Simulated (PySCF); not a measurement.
# C2H6BFO: core binding energies at several levels of theory, part 2 of 3

PySCF 2.14.0. Atoms count from 0.

## (5) Core-electron binding energies: PBE0, X2C

Job settings and geometry (Å):

```
{"job": {"kind": "xps", "xc": "PBE0"}, "charge": 0, "multiplicity": 1}
C     -1.701617     0.442991    -0.115287
O     -0.380367     0.628550     0.278316
C      0.490401    -0.337577    -0.221664
B      1.968115    -0.094197     0.235408
F      2.878257    -0.971743    -0.157623
H     -1.815849     0.479298    -1.217975
H     -2.305199     1.249276     0.324782
H     -2.105694    -0.529460     0.232353
H      0.480885    -0.371549    -1.337074
H      0.195640    -1.368445     0.086443
H      2.337984     0.836303     0.912555
```

Level: delta-SCF UKS PBE0, pcX-2 on the ionised atom, pcseg-1 elsewhere, spin-free X2C.

Log:

```text
ground state, core basis on atom 0 (C), 131 functions
  cycle   1  E = -279.52831732  |g| = 5.63e-01
  cycle   2  E = -279.46594896  |g| = 8.29e-01
  cycle   3  E = -279.58754621  |g| = 5.11e-02
  cycle   4  E = -279.58796836  |g| = 2.00e-02
  cycle   5  E = -279.58805697  |g| = 5.00e-03
  cycle   6  E = -279.58806326  |g| = 1.27e-03
  cycle   7  E = -279.58806254  |g| = 4.19e-04
  E(ground) = -279.58813898 Eh
hole in C 1s of atom 0
  cycle   1  E = -268.32493313  |g| = 1.50e+00
  cycle   2  E = -267.86610422  |g| = 1.68e+00
  cycle   3  E = -268.83038568  |g| = 2.91e-01
  cycle   4  E = -268.85897172  |g| = 1.11e-01
  cycle   5  E = -268.86375619  |g| = 3.30e-02
  cycle   6  E = -268.86417311  |g| = 9.71e-03
  cycle   7  E = -268.86421482  |g| = 2.65e-03
  cycle   8  E = -268.86422116  |g| = 1.28e-03
  cycle   9  E = -268.86422255  |g| = 7.92e-04
  cycle  10  E = -268.86422326  |g| = 2.44e-04
  E(ion) = -268.86427189 Eh   <S^2> = 0.7648   hole on atom = 1.000   binding energy = 291.811 eV
ground state, core basis on atom 1 (O), 131 functions
  cycle   1  E = -279.61677762  |g| = 9.00e-02
  cycle   2  E = -279.61670738  |g| = 3.07e-02
  cycle   3  E = -279.61665254  |g| = 3.59e-02
  cycle   4  E = -279.61686629  |g| = 1.80e-03
  cycle   5  E = -279.61686625  |g| = 3.48e-04
  E(ground) = -279.61703547 Eh
hole in O 1s of atom 1
  cycle   1  E = -259.03380297  |g| = 2.23e+00
  cycle   2  E = -258.75226554  |g| = 2.09e+00
  cycle   3  E = -259.81446463  |g| = 3.24e-01
  cycle   4  E = -259.84123036  |g| = 1.03e-01
  cycle   5  E = -259.84417608  |g| = 4.22e-02
  cycle   6  E = -259.84474076  |g| = 5.18e-03
  cycle   7  E = -259.84475321  |g| = 1.92e-03
  cycle   8  E = -259.84475486  |g| = 5.14e-04
  cycle   9  E = -259.84475563  |g| = 1.32e-04
  E(ion) = -259.84485554 Eh   <S^2> = 0.7584   hole on atom = 1.000   binding energy = 538.028 eV
ground state, core basis on atom 2 (C), 131 functions
  cycle   1  E = -279.58811828  |g| = 6.93e-02
  cycle   2  E = -279.58779133  |g| = 5.85e-02
  cycle   3  E = -279.58830732  |g| = 2.33e-02
  cycle   4  E = -279.58840401  |g| = 2.66e-03
  cycle   5  E = -279.58840526  |g| = 2.64e-04
  E(ground) = -279.58849303 Eh
hole in C 1s of atom 2
  cycle   1  E = -268.33061551  |g| = 1.51e+00
  cycle   2  E = -267.84996144  |g| = 1.71e+00
  cycle   3  E = -268.83751874  |g| = 3.21e-01
  cycle   4  E = -268.86676590  |g| = 1.67e-01
  cycle   5  E = -268.87645563  |g| = 3.02e-02
  cycle   6  E = -268.87678027  |g| = 8.48e-03
  cycle   7  E = -268.87681535  |g| = 2.60e-03
  cycle   8  E = -268.87681992  |g| = 1.56e-03
  cycle   9  E = -268.87682188  |g| = 7.36e-04
  cycle  10  E = -268.87682228  |g| = 1.30e-04
  E(ion) = -268.87690728 Eh   <S^2> = 0.7641   hole on atom = 1.000   binding energy = 291.477 eV
ground state, core basis on atom 3 (B), 131 functions
  cycle   1  E = -279.58521414  |g| = 4.80e-02
  cycle   2  E = -279.58522848  |g| = 1.86e-02
  cycle   3  E = -279.58526334  |g| = 1.38e-02
  cycle   4  E = -279.58529933  |g| = 2.26e-03
  cycle   5  E = -279.58530120  |g| = 3.55e-04
  E(ground) = -279.58523835 Eh
hole in B 1s of atom 3
  cycle   1  E = -271.93521100  |g| = 1.16e+00
  cycle   2  E = -270.35600955  |g| = 1.81e+00
  cycle   3  E = -272.10484777  |g| = 6.77e-01
  cycle   4  E = -272.28748140  |g| = 2.36e-01
  cycle   5  E = -272.31548566  |g| = 1.11e-01
  cycle   6  E = -272.32019365  |g| = 4.77e-02
  cycle   7  E = -272.32113405  |g| = 2.28e-02
  cycle   8  E = -272.32141741  |g| = 1.83e-02
  cycle   9  E = -272.32167000  |g| = 1.29e-02
  cycle  10  E = -272.32200467  |g| = 6.13e-03
  cycle  11  E = -272.32202237  |g| = 1.04e-03
  cycle  12  E = -272.32202699  |g| = 1.34e-03
  cycle  13  E = -272.32202741  |g| = 5.46e-04
  cycle  14  E = -272.32202769  |g| = 1.53e-04
  E(ion) = -272.32199935 Eh   <S^2> = 0.9120   hole on atom = 1.000   binding energy = 197.643 eV
ground state, core basis on atom 4 (F), 131 functions
  cycle   1  E = -279.63765406  |g| = 1.11e-01
  cycle   2  E = -279.63751942  |g| = 4.55e-02
  cycle   3  E = -279.63751206  |g| = 4.63e-02
  cycle   4  E = -279.63780096  |g| = 1.59e-03
  cycle   5  E = -279.63780178  |g| = 3.80e-04
  E(ground) = -279.63763403 Eh
hole in F 1s of atom 4
  cycle   1  E = -253.29919366  |g| = 2.59e+00
  cycle   2  E = -253.45951051  |g| = 1.95e+00
  cycle   3  E = -254.17188800  |g| = 2.50e-01
  cycle   4  E = -254.17929107  |g| = 1.62e-01
  cycle   5  E = -254.19003020  |g| = 1.95e-02
  cycle   6  E = -254.19013929  |g| = 9.04e-03
  cycle   7  E = -254.19018000  |g| = 7.46e-04
  cycle   8  E = -254.19018059  |g| = 4.00e-04
  E(ion) = -254.19007557 Eh   <S^2> = 0.7549   hole on atom = 1.000   binding energy = 692.463 eV
```

It took 22 s on 1 thread of Arm Neoverse V1, shared host; peak memory 0.51 GiB.

Binding energies by hole, beside the orbital energy of the ground state; the difference holds orbital relaxation and, for a density functional, its self-interaction error:

| hole | stands for | environment | ΔSCF (eV) | −ε (eV) | ⟨S²⟩ |
| --- | --- | --- | --- | --- | --- |
| C1s on C0 | C0 | methyl carbon bonded to O | 291.81 | 279.5 | 0.765 |
| O1s on O1 | O1 | ether oxygen | 538.03 | 523.3 | 0.758 |
| C1s on C2 | C2 | sp3 CH2 bonded to B and O | 291.48 | 279.4 | 0.764 |
| B1s on B3 | B3 | boron bonded to C, F, H | 197.64 (doubtful) | 186.1 | 0.912 |
| F1s on F4 | F4 | fluorine bonded to B | 692.46 | 674.9 | 0.755 |

Doubtful: the ion did not converge, its hole moved, or its ⟨S²⟩ is well above 0.75.

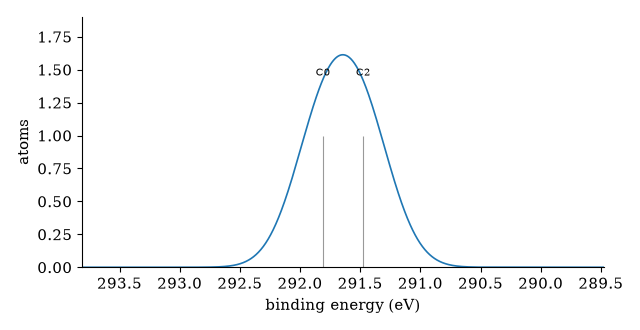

The C1s photoelectron lines, weighted by the number of atoms. Lines are broadened to a width of 0.60 eV (Gaussian).

## (6) X-ray photoelectron lines: PBE, X2C

Settings changed since step 5:

```diff
@@ -1,2 +1,2 @@
-{"job": {"kind": "xps", "xc": "PBE0"}, "charge": 0, "multiplicity": 1}
+{"job": {"kind": "xps", "xc": "PBE"}, "charge": 0, "multiplicity": 1}
 C     -1.701617     0.442991    -0.115287
```

Level: delta-SCF UKS PBE, pcX-2 on the ionised atom, pcseg-1 elsewhere, spin-free X2C.

Log:

```text
ground state, core basis on atom 0 (C), 131 functions
  cycle   1  E = -279.48818000  |g| = 6.37e-01
  cycle   2  E = -279.23130905  |g| = 1.31e+00
  cycle   3  E = -279.56835213  |g| = 1.30e-01
  cycle   4  E = -279.57117291  |g| = 5.96e-02
  cycle   5  E = -279.57188413  |g| = 1.50e-02
  cycle   6  E = -279.57191411  |g| = 7.88e-03
  cycle   7  E = -279.57192777  |g| = 1.05e-03
  cycle   8  E = -279.57192749  |g| = 2.07e-04
  E(ground) = -279.57204248 Eh
hole in C 1s of atom 0
  cycle   1  E = -268.32254498  |g| = 1.51e+00
  cycle   2  E = -265.65222332  |g| = 2.62e+00
  cycle   3  E = -268.59651330  |g| = 8.07e-01
  cycle   4  E = -268.77798997  |g| = 4.90e-01
  cycle   5  E = -268.85522931  |g| = 1.43e-01
  cycle   6  E = -268.86301239  |g| = 4.05e-02
  cycle   7  E = -268.86379817  |g| = 1.29e-02
  cycle   8  E = -268.86385904  |g| = 4.28e-03
  cycle   9  E = -268.86386388  |g| = 1.65e-03
  cycle  10  E = -268.86386612  |g| = 3.01e-04
  E(ion) = -268.86394445 Eh   <S^2> = 0.7619   hole on atom = 1.000   binding energy = 291.382 eV
ground state, core basis on atom 1 (O), 131 functions
  cycle   1  E = -279.59977612  |g| = 1.12e-01
  cycle   2  E = -279.59946612  |g| = 4.97e-02
  cycle   3  E = -279.59897997  |g| = 7.31e-02
  cycle   4  E = -279.59988298  |g| = 3.38e-03
  cycle   5  E = -279.59988503  |g| = 9.33e-04
  cycle   6  E = -279.59988506  |g| = 2.29e-04
  E(ground) = -279.60011015 Eh
hole in O 1s of atom 1
  cycle   1  E = -259.02519481  |g| = 2.25e+00
  cycle   2  E = -258.11944355  |g| = 2.54e+00
  cycle   3  E = -259.74839004  |g| = 5.22e-01
  cycle   4  E = -259.78044572  |g| = 4.08e-01
  cycle   5  E = -259.83314477  |g| = 1.08e-01
  cycle   6  E = -259.83716717  |g| = 1.08e-02
  cycle   7  E = -259.83721296  |g| = 4.57e-03
  cycle   8  E = -259.83722246  |g| = 8.59e-04
  cycle   9  E = -259.83722280  |g| = 1.97e-04
  E(ion) = -259.83734869 Eh   <S^2> = 0.7567   hole on atom = 1.000   binding energy = 537.772 eV
ground state, core basis on atom 2 (C), 131 functions
  cycle   1  E = -279.57183540  |g| = 7.99e-02
  cycle   2  E = -279.57114513  |g| = 7.16e-02
  cycle   3  E = -279.57171258  |g| = 4.53e-02
  cycle   4  E = -279.57207796  |g| = 6.69e-03
  cycle   5  E = -279.57208803  |g| = 5.79e-04
  cycle   6  E = -279.57208819  |g| = 3.26e-04
  E(ground) = -279.57220538 Eh
hole in C 1s of atom 2
  cycle   1  E = -268.32773491  |g| = 1.52e+00
  cycle   2  E = -267.00568167  |g| = 2.26e+00
  cycle   3  E = -268.79838163  |g| = 4.41e-01
  cycle   4  E = -268.83322141  |g| = 3.48e-01
  cycle   5  E = -268.87333601  |g| = 8.85e-02
  cycle   6  E = -268.87582044  |g| = 3.01e-02
  cycle   7  E = -268.87621847  |g| = 6.39e-03
  cycle   8  E = -268.87623059  |g| = 3.42e-03
  cycle   9  E = -268.87623465  |g| = 5.48e-04
  cycle  10  E = -268.87623504  |g| = 1.41e-04
  E(ion) = -268.87635139 Eh   <S^2> = 0.7614   hole on atom = 1.000   binding energy = 291.049 eV
ground state, core basis on atom 3 (B), 131 functions
  cycle   1  E = -279.56906372  |g| = 5.85e-02
  cycle   2  E = -279.56900601  |g| = 2.66e-02
  cycle   3  E = -279.56900993  |g| = 2.76e-02
  cycle   4  E = -279.56914901  |g| = 6.14e-03
  cycle   5  E = -279.56915711  |g| = 9.88e-04
  cycle   6  E = -279.56915717  |g| = 1.63e-04
  E(ground) = -279.56907151 Eh
hole in B 1s of atom 3
  cycle   1  E = -271.93249921  |g| = 1.17e+00
  cycle   2  E = -269.80388740  |g| = 2.15e+00
  cycle   3  E = -272.06847317  |g| = 7.51e-01
  cycle   4  E = -272.28144099  |g| = 3.60e-01
  cycle   5  E = -272.28701184  |g| = 2.75e-01
  cycle   6  E = -272.32603069  |g| = 1.05e-01
  cycle   7  E = -272.26608157  |g| = 3.09e-01
  cycle   8  E = -272.31420539  |g| = 1.70e-01
  cycle   9  E = -272.32242931  |g| = 1.31e-01
  cycle  10  E = -272.32625372  |g| = 1.08e-01
  cycle  11  E = -272.33367687  |g| = 3.05e-02
  cycle  12  E = -272.33427414  |g| = 7.23e-03
  cycle  13  E = -272.33430530  |g| = 2.48e-03
  cycle  14  E = -272.33430864  |g| = 6.47e-04
  cycle  15  E = -272.33430968  |g| = 4.93e-05
  E(ion) = -272.33426620 Eh   <S^2> = 1.0318   hole on atom = 1.000   binding energy = 196.869 eV
ground state, core basis on atom 4 (F), 131 functions
  cycle   1  E = -279.62053568  |g| = 1.40e-01
  cycle   2  E = -279.61984894  |g| = 8.05e-02
  cycle   3  E = -279.61950566  |g| = 9.44e-02
  cycle   4  E = -279.62077297  |g| = 4.90e-03
  cycle   5  E = -279.62077809  |g| = 1.26e-03
  cycle   6  E = -279.62077872  |g| = 4.07e-04
  E(ground) = -279.62055213 Eh
hole in F 1s of atom 4
  cycle   1  E = -253.28533613  |g| = 2.61e+00
  cycle   2  E = -251.81563850  |g| = 2.62e+00
  cycle   3  E = -253.46535298  |g| = 1.27e+00
  cycle   4  E = -254.13811021  |g| = 3.34e-01
  cycle   5  E = -254.15918161  |g| = 2.08e-01
  cycle   6  E = -254.18026763  |g| = 5.66e-02
  cycle   7  E = -254.18211680  |g| = 1.35e-02
  cycle   8  E = -254.18219996  |g| = 4.15e-03
  cycle   9  E = -254.18220890  |g| = 9.17e-04
  cycle  10  E = -254.18220940  |g| = 3.22e-04
  E(ion) = -254.18206686 Eh   <S^2> = 0.7540   hole on atom = 1.000   binding energy = 692.216 eV
```

It took 13 s on 1 thread of Arm Neoverse V1, shared host; peak memory 0.51 GiB.

Binding energies by hole, beside the orbital energy of the ground state; the difference holds orbital relaxation and, for a density functional, its self-interaction error:

| hole | stands for | environment | ΔSCF (eV) | −ε (eV) | ⟨S²⟩ |
| --- | --- | --- | --- | --- | --- |
| C1s on C0 | C0 | methyl carbon bonded to O | 291.38 | 270.2 | 0.762 |
| O1s on O1 | O1 | ether oxygen | 537.77 | 510.9 | 0.757 |
| C1s on C2 | C2 | sp3 CH2 bonded to B and O | 291.05 | 270.1 | 0.761 |
| B1s on B3 | B3 | boron bonded to C, F, H | 196.87 (doubtful) | 178.4 | 1.032 |
| F1s on F4 | F4 | fluorine bonded to B | 692.22 | 661.0 | 0.754 |

Doubtful: the ion did not converge, its hole moved, or its ⟨S²⟩ is well above 0.75.

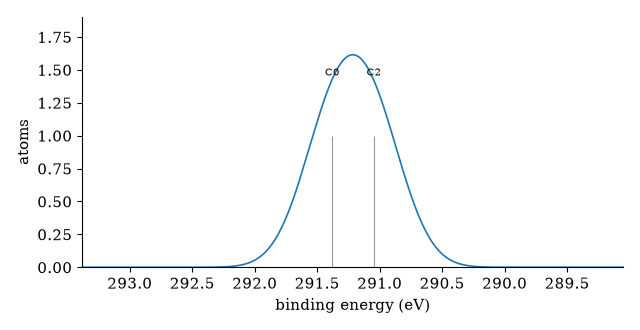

The C1s photoelectron lines, weighted by the number of atoms. Lines are broadened to a width of 0.60 eV (Gaussian).

## (7) X-ray photoelectron lines: HF, X2C

Settings changed since step 6:

```diff
@@ -1,2 +1,2 @@
-{"job": {"kind": "xps", "xc": "PBE"}, "charge": 0, "multiplicity": 1}
+{"job": {"kind": "xps", "xc": "HF"}, "charge": 0, "multiplicity": 1}
 C     -1.701617     0.442991    -0.115287
```

With the program's defaults for keys left out, this is: delta-SCF UKS HF, pcX-2 on the ionised atom, pcseg-1 elsewhere, spin-free X2C.

Log:

```text
ground state, core basis on atom 0 (C), 131 functions
  cycle   1  E = -278.26835229  |g| = 6.12e-01
  cycle   2  E = -278.34216851  |g| = 3.23e-01
  cycle   3  E = -278.36054399  |g| = 6.34e-02
  cycle   4  E = -278.36167017  |g| = 1.25e-02
  cycle   5  E = -278.36172427  |g| = 2.83e-03
  cycle   6  E = -278.36172757  |g| = 7.72e-04
  cycle   7  E = -278.36172783  |g| = 2.62e-04
  E(ground) = -278.36172783 Eh
hole in C 1s of atom 0
  cycle   1  E = -267.07979376  |g| = 1.48e+00
  cycle   2  E = -267.43312119  |g| = 7.56e-01
  cycle   3  E = -267.61204768  |g| = 1.19e-01
  cycle   4  E = -267.61759941  |g| = 3.61e-02
  cycle   5  E = -267.61839004  |g| = 1.84e-02
  cycle   6  E = -267.61897496  |g| = 1.11e-02
  cycle   7  E = -267.61931498  |g| = 4.46e-03
  cycle   8  E = -267.61936560  |g| = 1.67e-03
  cycle   9  E = -267.61937102  |g| = 7.66e-04
  cycle  10  E = -267.61937201  |g| = 4.24e-04
  E(ion) = -267.61937201 Eh   <S^2> = 0.7951   hole on atom = 1.000   binding energy = 292.314 eV
ground state, core basis on atom 1 (O), 131 functions
  cycle   1  E = -278.39391986  |g| = 3.60e-02
  cycle   2  E = -278.39402341  |g| = 6.83e-03
  cycle   3  E = -278.39403022  |g| = 3.91e-03
  cycle   4  E = -278.39403274  |g| = 3.92e-04
  E(ground) = -278.39403274 Eh
hole in O 1s of atom 1
  cycle   1  E = -257.81632100  |g| = 2.20e+00
  cycle   2  E = -258.32748347  |g| = 1.17e+00
  cycle   3  E = -258.62257386  |g| = 1.12e-01
  cycle   4  E = -258.62619484  |g| = 2.22e-02
  cycle   5  E = -258.62655939  |g| = 1.21e-02
  cycle   6  E = -258.62671477  |g| = 5.10e-03
  cycle   7  E = -258.62674682  |g| = 1.93e-03
  cycle   8  E = -258.62675018  |g| = 6.25e-04
  cycle   9  E = -258.62675062  |g| = 1.78e-04
  E(ion) = -258.62675062 Eh   <S^2> = 0.7697   hole on atom = 1.000   binding energy = 537.895 eV
ground state, core basis on atom 2 (C), 131 functions
  cycle   1  E = -278.36242337  |g| = 3.93e-02
  cycle   2  E = -278.36258245  |g| = 2.07e-02
  cycle   3  E = -278.36265583  |g| = 3.22e-03
  cycle   4  E = -278.36265808  |g| = 3.99e-04
  E(ground) = -278.36265808 Eh
hole in C 1s of atom 2
  cycle   1  E = -267.09152430  |g| = 1.49e+00
  cycle   2  E = -267.43869772  |g| = 7.76e-01
  cycle   3  E = -267.62875464  |g| = 1.25e-01
  cycle   4  E = -267.63469050  |g| = 3.63e-02
  cycle   5  E = -267.63545055  |g| = 1.75e-02
  cycle   6  E = -267.63595418  |g| = 1.05e-02
  cycle   7  E = -267.63624881  |g| = 4.24e-03
  cycle   8  E = -267.63629564  |g| = 1.57e-03
  cycle   9  E = -267.63630069  |g| = 7.01e-04
  cycle  10  E = -267.63630168  |g| = 3.12e-04
  E(ion) = -267.63630168 Eh   <S^2> = 0.7912   hole on atom = 1.000   binding energy = 291.879 eV
ground state, core basis on atom 3 (B), 131 functions
  cycle   1  E = -278.35908372  |g| = 3.08e-02
  cycle   2  E = -278.35922870  |g| = 6.51e-03
  cycle   3  E = -278.35923713  |g| = 2.82e-03
  cycle   4  E = -278.35923882  |g| = 5.22e-04
  cycle   5  E = -278.35923893  |g| = 2.07e-04
  E(ground) = -278.35923893 Eh
hole in B 1s of atom 3
  cycle   1  E = -270.69940111  |g| = 1.14e+00
  cycle   2  E = -270.99869095  |g| = 4.09e-01
  cycle   3  E = -271.05985199  |g| = 1.40e-01
  cycle   4  E = -271.06672706  |g| = 3.46e-02
  cycle   5  E = -271.06743893  |g| = 1.30e-02
  cycle   6  E = -271.06772498  |g| = 6.45e-03
  cycle   7  E = -271.06780627  |g| = 2.83e-03
  cycle   8  E = -271.06782191  |g| = 1.21e-03
  cycle   9  E = -271.06782519  |g| = 5.32e-04
  cycle  10  E = -271.06782569  |g| = 2.49e-04
  E(ion) = -271.06782569 Eh   <S^2> = 0.7722   hole on atom = 1.000   binding energy = 198.409 eV
ground state, core basis on atom 4 (F), 131 functions
  cycle   1  E = -278.41515574  |g| = 3.78e-02
  cycle   2  E = -278.41524258  |g| = 7.05e-03
  cycle   3  E = -278.41524896  |g| = 3.87e-03
  cycle   4  E = -278.41525095  |g| = 4.90e-04
  E(ground) = -278.41525095 Eh
hole in F 1s of atom 4
  cycle   1  E = -252.08955658  |g| = 2.56e+00
  cycle   2  E = -252.76024770  |g| = 1.13e+00
  cycle   3  E = -252.96449059  |g| = 7.84e-02
  cycle   4  E = -252.96601259  |g| = 1.70e-02
  cycle   5  E = -252.96618841  |g| = 7.88e-03
  cycle   6  E = -252.96622566  |g| = 2.83e-03
  cycle   7  E = -252.96623022  |g| = 6.29e-04
  cycle   8  E = -252.96623048  |g| = 2.23e-04
  E(ion) = -252.96623048 Eh   <S^2> = 0.7604   hole on atom = 1.000   binding energy = 692.503 eV
```

Wall time 12 s (1 thread of Arm Neoverse V1, shared host); peak memory 0.51 GiB.

Binding energies by hole, beside the orbital energy of the ground state; the difference holds orbital relaxation and, for a density functional, its self-interaction error:

| hole | stands for | environment | ΔSCF (eV) | −ε (eV) | ⟨S²⟩ |
| --- | --- | --- | --- | --- | --- |
| C1s on C0 | C0 | methyl carbon bonded to O | 292.31 | 307.0 | 0.795 |
| O1s on O1 | O1 | ether oxygen | 537.90 | 559.9 | 0.770 |
| C1s on C2 | C2 | sp3 CH2 bonded to B and O | 291.88 | 306.7 | 0.791 |
| B1s on B3 | B3 | boron bonded to C, F, H | 198.41 | 208.4 | 0.772 |
| F1s on F4 | F4 | fluorine bonded to B | 692.50 | 716.4 | 0.760 |

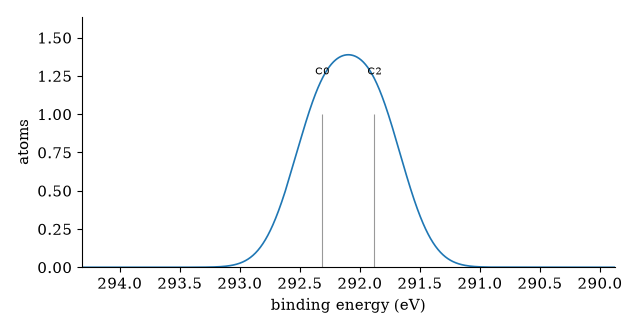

The C1s photoelectron lines, weighted by the number of atoms. Lines are broadened to a width of 0.60 eV (Gaussian).

[end of part 2 of 3]
